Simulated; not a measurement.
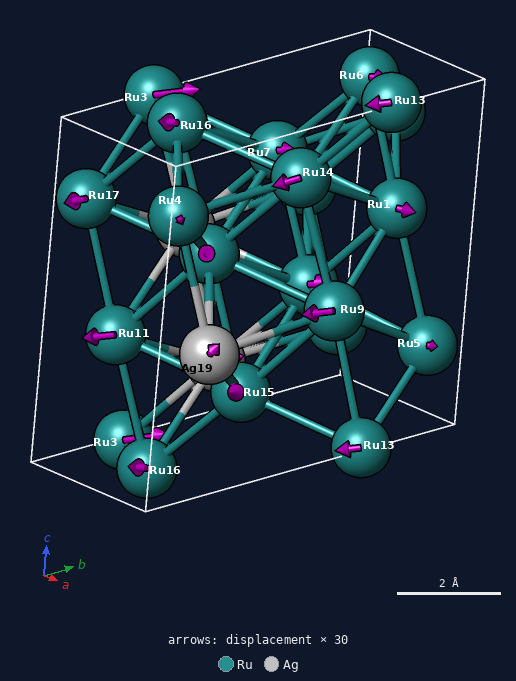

This is a relaxation of crystalline Ag$_{3}$Ru$_{17}$ (a generated structure, set up in P1) (coarse preliminary run). The starting structure is drawn; purple arrows show the displacements (the part carried along by the change of the cell is left out), 30 times their true length.

A ball-and-stick model of the cell of the calculation, seen slightly off an axis.

Case: elements placed on the hcp lattice with like neighbours, relaxed further on a centred mesh.

These are results of an electronic-structure code, DFT PBE, scalar-relativistic, plane waves, PAW, not measurements. Set-up: plane-wave cutoff 420 eV; k-point mesh 4 × 4 × 3; occupations gaussian; smearing width 0.1 eV; no spin polarisation; cell and atoms relaxed; force threshold 0.04 eV/Å; at most 25 steps.

Q: Atoms of which element are displaced furthest, and by how much?

A: Ruthenium: up to 0.035 Å, against 0.023 Å for silver.

Q: What happened in the run?

A: The atom that moves furthest relative to the cell is a Ru atom (0.035 Å along [1 1 0]). By element the largest moves are Ru 0.035 Å, Ag 0.023 Å. The drawn cell changes at constant volume: a = b 6.440 → 6.460 Å (+0.3 %), c 7.284 → 7.257 Å (−0.4 %), α 76.4° → 76.2°, β 76.4° → 76.2°, γ 85.9° → 85.5°. Near-neighbour distances that change, for instance: Ru–Ru 2.646 → 2.691 Å, Ru–Ru 2.725 → 2.756 Å, Ru–Ru 2.776 → 2.745 Å, Ru–Ru 2.710 → 2.741 Å. The space group stays Cm (No. 8). Over 4 accepted moves (5 points after the start) the energy falls by 2.3 meV per atom. The largest force component goes from 0.37 to 0.016 eV/Å. The pressure goes from 0.09 to −0.04 GPa. At 1 point the geometry stayed and the basis and grid were re-selected for the new cell (energy shift of less than 0.05 meV per atom at most each time).

Cost: the PBE cell relaxation behind this (20 atoms in its input) took 3.2 min of wall time on 4 threads of Intel Xeon Platinum 8488C (Sapphire Rapids), with a peak memory of 2.1 GiB. Launch command: `dft run input.yaml --threads 4 --pin off --max-ram 9216MiB --backend cpu --events-out ev --progress --plain --runs-dir out`. The host was shared, and the program was a development build.
